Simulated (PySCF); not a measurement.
## Geometry relaxation of BeLiCl₂F

BeLiCl₂F, computed with PBE0-D3(BJ)/def2-SVPD geometry optimisation, gas phase (PySCF 2.14.0).

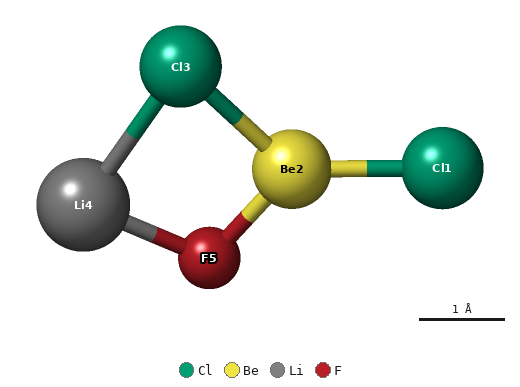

*The input geometry (ball-and-stick view, seen at a tilt; atoms are numbered from 1 in the order of the input). Sticks mark near contacts.*

Bond lengths as drawn: Be–Cl 1.78 to 1.97 Å, Be–F 1.55 Å, Cl–Li 2.18 Å and F–Li 1.70 Å.

Input file
```
{"job": {"xc": "PBE0", "basis": "def2-SVPD", "d3": "d3bj", "grid": 2, "kind": "geom", "shake": 0.01}, "charge": 0, "multiplicity": 1, "parts": [{"atoms": "0-2", "charge": 0, "multiplicity": 1}, {"atoms": "3-4", "charge": 0, "multiplicity": 1}]}
Cl     0.461757     0.971284    -0.943123
Be     0.423362    -0.725815    -0.414778
Cl    -0.551624    -1.674101     1.013093
Li     0.704291    -3.163770     0.035839
F      1.213927    -1.915593    -1.004514
```

The first line tells a small driver script what to run in PySCF; the rest is the geometry in Å.

Machine: 1 CPU thread, shared host.

Command:
```bash
OMP_NUM_THREADS=1 python <driver script> task.json out
```

The program's output
```
step   0  E = -1041.99609911  max force = 0.036313
step   1  E = -1042.00036034  max force = 0.014995
step   2  E = -1042.00093239  max force = 0.006232
step   3  E = -1042.00106812  max force = 0.000584
step   4  E = -1042.00107686  max force = 0.000450
step   5  E = -1042.00108266  max force = 0.000325
optimisation converged
```

Trajectory as extended XYZ (Å, eV, eV/Å), 6 frames, from step=0 to step=5
```
5
Properties=species:S:1:pos:R:3:forces:R:3 step=0 energy=-28354.15808
Cl    0.4618    0.9713   -0.9431   -0.0180   1.6591  -0.4516
Be    0.4234   -0.7258   -0.4148    0.3661  -1.8673   0.0808
Cl   -0.5516   -1.6741    1.0131   -0.6362   0.1325   0.7266
Li    0.7043   -3.1638    0.0358    0.0527  -0.3206   0.0287
F     1.2139   -1.9156   -1.0045    0.2354   0.3963  -0.3844
5
Properties=species:S:1:pos:R:3:forces:R:3 step=1 energy=-28354.27404
Cl    0.4421    1.0272   -0.9807   -0.0192  -0.2422   0.0904
Be    0.4469   -0.7912   -0.4643   -0.4219   0.7711   0.2804
Cl   -0.6357   -1.6200    1.0688    0.1778   0.0254  -0.2080
Li    0.6367   -3.1771    0.0596   -0.0181   0.0208   0.0067
F     1.2173   -1.9184   -1.0435    0.2815  -0.5751  -0.1695
5
Properties=species:S:1:pos:R:3:forces:R:3 step=2 energy=-28354.28961
Cl    0.4333    1.0287   -0.9693    0.0034  -0.1309   0.0307
Be    0.4460   -0.7831   -0.4651   -0.1769   0.3205   0.1228
Cl   -0.6269   -1.6094    1.0583    0.1027   0.0013  -0.1122
Li    0.6333   -3.1803    0.0624   -0.0061   0.0268  -0.0102
F     1.2217   -1.9354   -1.0463    0.0768  -0.2176  -0.0311
5
Properties=species:S:1:pos:R:3:forces:R:3 step=3 energy=-28354.29330
Cl    0.4324    1.0270   -0.9659    0.0090  -0.0163  -0.0098
Be    0.4430   -0.7764   -0.4628   -0.0237   0.0300   0.0261
Cl   -0.6187   -1.6050    1.0517    0.0217  -0.0027  -0.0149
Li    0.6299   -3.1811    0.0630    0.0083   0.0154  -0.0238
F     1.2208   -1.9439   -1.0461   -0.0153  -0.0264   0.0223
5
Properties=species:S:1:pos:R:3:forces:R:3 step=4 energy=-28354.29354
Cl    0.4355    1.0260   -0.9683    0.0049   0.0019  -0.0103
Be    0.4413   -0.7749   -0.4608   -0.0019  -0.0053   0.0108
Cl   -0.6165   -1.6056    1.0525    0.0046   0.0037   0.0036
Li    0.6287   -3.1809    0.0620    0.0103   0.0071  -0.0231
F     1.2184   -1.9441   -1.0454   -0.0180  -0.0074   0.0191
5
Properties=species:S:1:pos:R:3:forces:R:3 step=5 energy=-28354.29369
Cl    0.4400    1.0250   -0.9719   -0.0005   0.0091  -0.0059
Be    0.4397   -0.7737   -0.4584    0.0091  -0.0164   0.0012
Cl   -0.6139   -1.6058    1.0554   -0.0052   0.0099   0.0138
Li    0.6271   -3.1807    0.0598    0.0081  -0.0025  -0.0167
F     1.2145   -1.9441   -1.0449   -0.0115   0.0000   0.0077
```

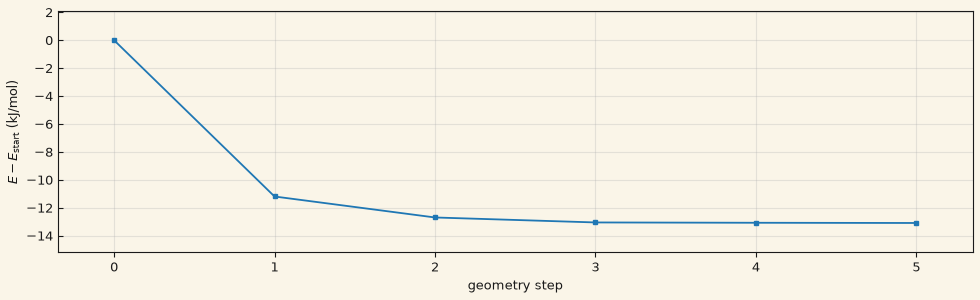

*Progress of the relaxation, step by step (steps are counted from 0).*

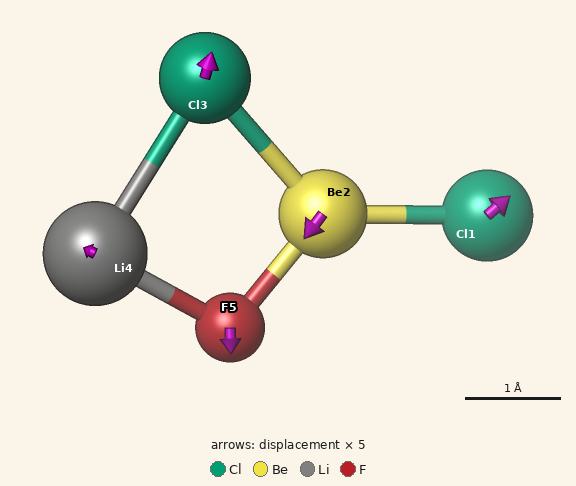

*The starting structure with the displacements as pink arrows, magnified 5 times (ball-and-stick view, seen at a tilt). The two geometries are laid on each other by the best rigid fit.*

The energy falls by 13.1 kJ/mol in 5 geometry steps. The largest force component goes from 1.9 to 0.017 eV/Å. Be2 moves most after the best rigid fit: 0.068 Å. By element the largest moves are Be 0.068 Å, Cl 0.067 Å, F 0.058 Å, Li 0.029 Å. Among the contacts that change: Cl1–Be2 1.778 → 1.871 Å, Cl3–Li4 2.180 → 2.239 Å, Li4–F5 1.703 → 1.759 Å, Be2–Cl3 1.972 → 2.023 Å. Among the angles that change: Cl1–Be2–Cl3 133.2° → 126.9°, Cl3–Be2–F5 99.1° → 103.7°, Be2–Cl3–Li4 73.7° → 70.6°. (Atoms are counted from 1 in the order of the input.)

Results in brief

```json
{"quantity": "outcome", "value": "converged"}
{"quantity": "total energy", "value": "−1042.001083 hartree"}
{"quantity": "dipole moment", "value": "7.47 D"}
{"quantity": "point group", "value": "Cs"}
{"quantity": "wall time", "value": "20 s"}
{"quantity": "peak memory", "value": "0.45 GiB"}
```

Hardware used: one thread of Arm Neoverse V1. The machine was shared with other jobs.
